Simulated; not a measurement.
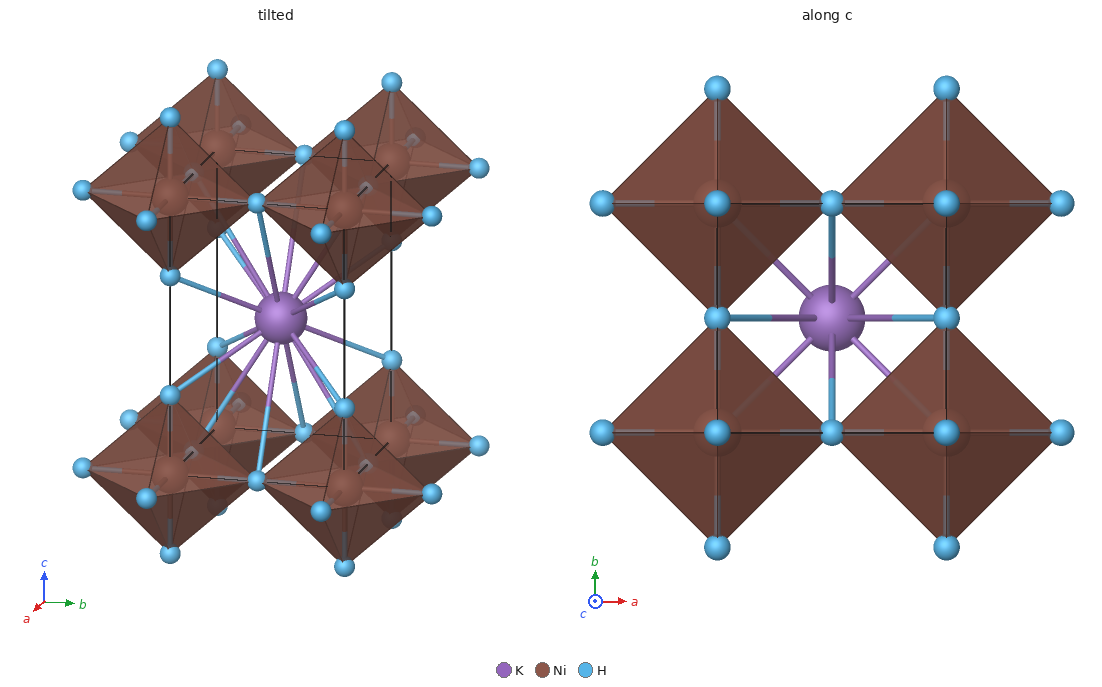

Polyhedral drawing of the structure, looking slightly off an axis and along the c axis. The lines enclose the conventional unit cell; boundary atoms appear with their images. Some atoms of the next cells are drawn as well. Cell: a = 3.33 Å, b = 3.33 Å, c = 5.32 Å, α = 90.00°, β = 90.00°, γ = 90.00°.

The initial geometry was a structure type filled with these elements by a generator (whether the compound takes this form wasn't checked). Earlier steps of the study, as a rule a relaxation of our own, may have changed the cell and positions, so they can lie some per cent off the listed ones. The program was used for an electronic-structure calculation on it.

**Describe the crystal.**

The solid is KNiH4. It belongs to space group P4/mmm (No. 123) and has a primitive tetragonal lattice. The cell has 6 atoms, namely 1 K, 1 Ni, 4 H. Numbers of contacts at bonding distance: K 16, Ni 6 and H 5 to 6 (mean 5.5).

Setup: DFT PBE, scalar-relativistic, plane waves, PAW; wavefunction cutoff 420 eV, a 12×12×8 sampling of the Brillouin zone, Gaussian smearing of 0.1 eV, no spin polarisation (a spin-restricted run, not always the ground state).

**Does it come out as a metal, or with a gap?**

A metal: bands cross the Fermi level.

**Give the Bader charge of each element.**

K +0.79 e; Ni +0.39 e; H -0.37 to -0.23 e.

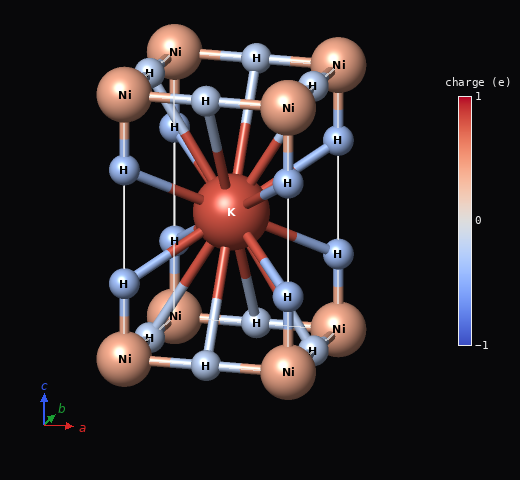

The atoms coloured by those charges. The run's cell of 6 atoms is drawn.

**Is this an equilibrium geometry for the method given?**

Yes. All forces vanish to within 0.01 eV/Å. The pressure is 0.0 GPa, close to zero.

Cost: the PBE single point behind this (6 atoms in its input) took 2.1 min of wall time on one thread of Arm Neoverse N1, with a peak memory of 0.5 GiB. Command: `dft run input.yaml --threads 1 --pin off --max-ram 2560MiB --backend cpu --events-out ev --progress --plain --runs-dir out`. The host was shared, and the program was a development build.
